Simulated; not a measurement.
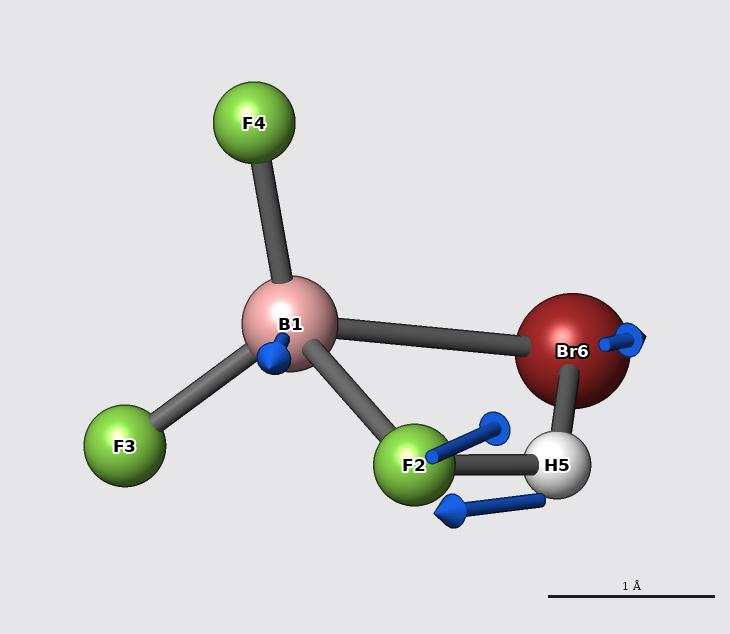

Arrows show the forces on the atoms, 0.7 Å of arrow for 1 eV/Å; forces under a tenth of the largest aren't drawn. Level of theory: PBE0-D4/def2-SVP.

### Along which bond is the force strongest?

F2–H5, now 1.150 Å: the forces pull its atoms together, so a first step downhill shortens it.

List the force components in the frame of the picture (x right, y up, z towards the viewer), in eV/Å.

| atom | Fx | Fy | Fz |
| --- | --- | --- | --- |
| B1 | −0.12 | −0.26 | 0.68 |
| F2 | 0.67 | 0.30 | −1.25 |
| F3 | −0.01 | −0.04 | −0.03 |
| F4 | 0.02 | 0.04 | 0.01 |
| H5 | −0.93 | −0.12 | 1.07 |
| Br6 | 0.37 | 0.07 | −0.48 |

Cost: the PBE0-D4/def2-SVP run behind this (6 atoms in its input) needed 23 s of wall time on 4 threads of Arm Neoverse V2. The host was shared, and the program was a development build.
